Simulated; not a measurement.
# Where K sits on Pb(100)

K atoms on one face of a Pb(100) slab of four planes, one for every four atoms of the outermost plane. The atoms were relaxed with PBE. Deeper planes are drawn paler.

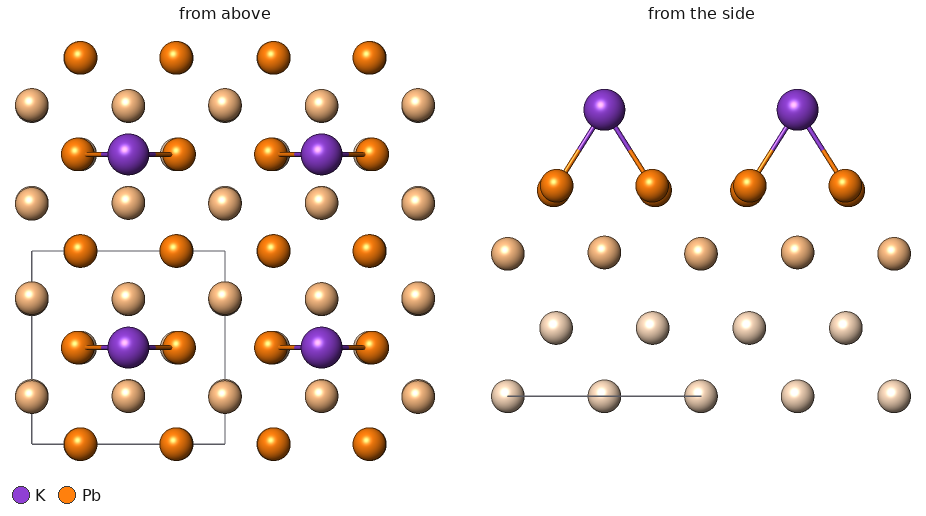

Each K sits on a bridge between two atoms, 2.84 Å above the outermost plane of Pb, with K–Pb distances of 3.45 Å. Whether another site would be lower in energy isn't told by this run.

The run (relaxation of atoms and DOS, PBE, KPb16, 17 atoms, k-mesh 5×5×1, cutoff 420 eV) took 6 min on 4 threads of Arm Neoverse V1, shared host.
